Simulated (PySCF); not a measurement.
C2H8N2O2Si2

The calculation's input:

```
{"job": {"kind": "uv", "xc": "CAM-B3LYP", "basis": "def2-SVPD", "ip": true}, "charge": 0, "multiplicity": 1}
C     -3.111533    -0.091939    -0.364446
C     -1.800255     0.123573     0.323926
O     -1.614878     0.025763     1.516564
O     -0.804643     0.438218    -0.503155
Si     0.688015     0.751347     0.305734
N      1.995724     0.703140    -0.829276
Si     2.743280    -0.678385    -0.057790
N      1.421081    -0.603459     1.082975
H     -3.889746    -0.321408     0.371343
H     -3.014020    -0.917331    -1.085059
H     -3.379248     0.806716    -0.938958
H      0.463467     2.018603     1.039536
H      2.237934     1.261103    -1.633449
H      4.104966    -0.434866     0.511212
H      2.823915    -1.924248    -0.882767
H      1.126156    -1.154792     1.874384
```

Run with:

```sh
OMP_NUM_THREADS=1 python probes_run.py task.json out
```

Geometry: PBE0-D3(BJ)/def2-SVP.

The calculation used CAM-B3LYP/def2-SVPD, SCF density, gas phase (PySCF 2.14.0).

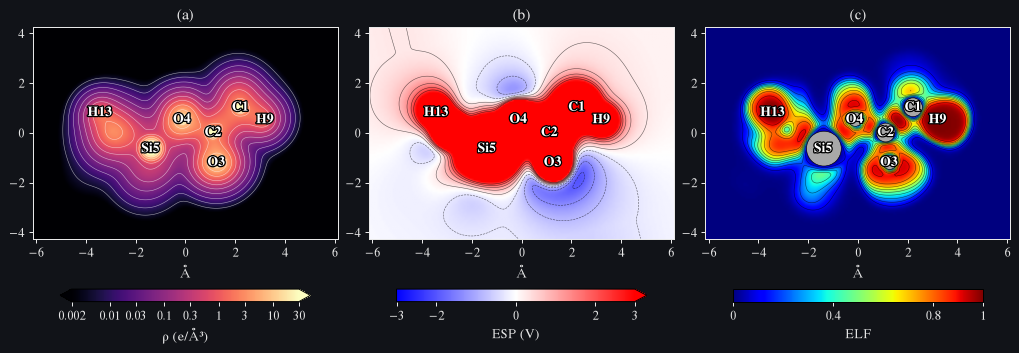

Figure 1. (a) total electron density; (b) electrostatic potential; (c) ELF on the plane of atoms C1, C2 and O4. Grey discs cover the atomic cores in the ELF map.

> Interpret the plot.

- The section cuts through C, O, Si and H sites.
- C–O (1.21 Å): ρ is about 3.4 e/Å³ halfway; the ELF peaks at about 0.90 between the atoms: a multiple bond.
- C–C (1.50 Å): ρ is about 1.8 e/Å³ halfway; the ELF peaks at about 1 between the atoms (a covalent bond).
- Si–O (1.73 Å): ρ is about 0.97 e/Å³ halfway; the ELF peaks at about 0.90 between the atoms (a shared but strongly polarised pair).
- C–O (1.33 Å): ρ is about 2.5 e/Å³ halfway; the ELF peaks at about 0.90 between the atoms; a polar covalent bond.
- C–H (1.10 Å): ρ is about 2 e/Å³ halfway; the ELF climbs to about 1 towards the hydrogen, as it does in any bond to H (a covalent bond by its length).
- The ELF also peaks beside O3, N6 and O4, away from the bonds: lone-pair regions.
- In this plane, outside the dense part of the molecule, the potential is most negative (−2.0 V) near O3.

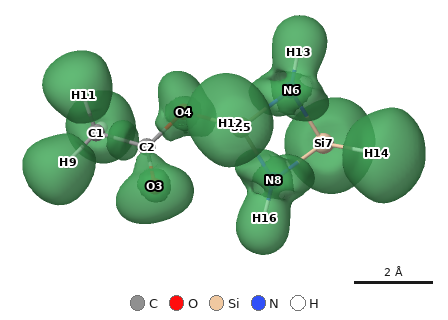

Figure 2. Isosurface of the ELF at 0.75 (green), seen across its widest extent. Core shells and regions of very low density are left out.

> Identify the bonds, lone pairs and shells in this picture.

The surface consists of one region between bonded C–C atoms (shared pairs), six regions around hydrogen nuclei, two regions on O in which the atom's valence shell and bonds are merged and two joined regions spread over several atoms (H, N), in which their bonds and any lone pairs are merged.

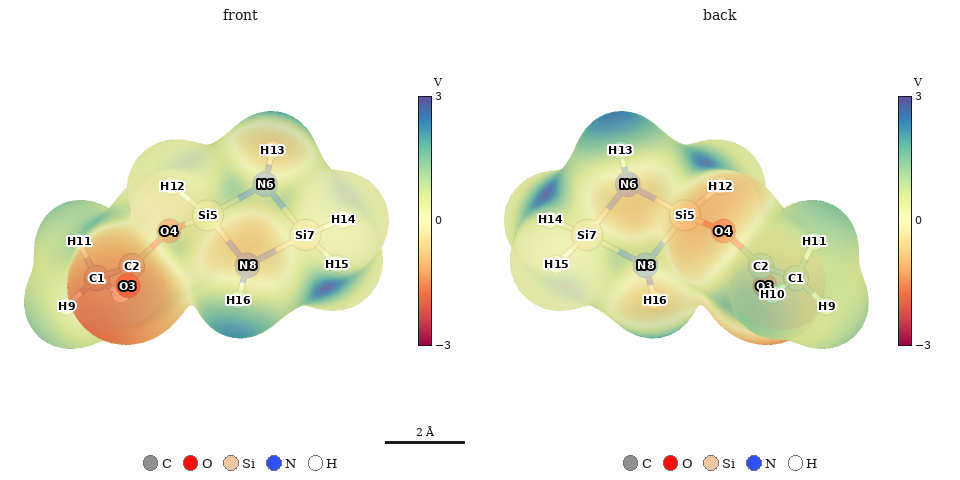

Figure 3. The electrostatic potential painted on the density surface at 0.004 e/bohr³, seen from the front and from behind; the colour scale runs from red (negative) to blue (positive).

> Describe the electrostatic potential map.

The most negative region (about −1.8 V) lies over O3, the most positive (about +2.5 V) over Si5, Si7 and H13. O3 is a likely acceptor of a hydrogen bond.

> What dipole moment does the calculation give?

Its dipole moment is 1.79 D.

The TDDFT CAM-B3LYP/def2-SVPD run behind this (16 atoms in its input) needed 6.9 min (wall time) on one thread of Arm Neoverse V2, with a peak memory of 1.5 GiB. The host was shared, so the time is rough.
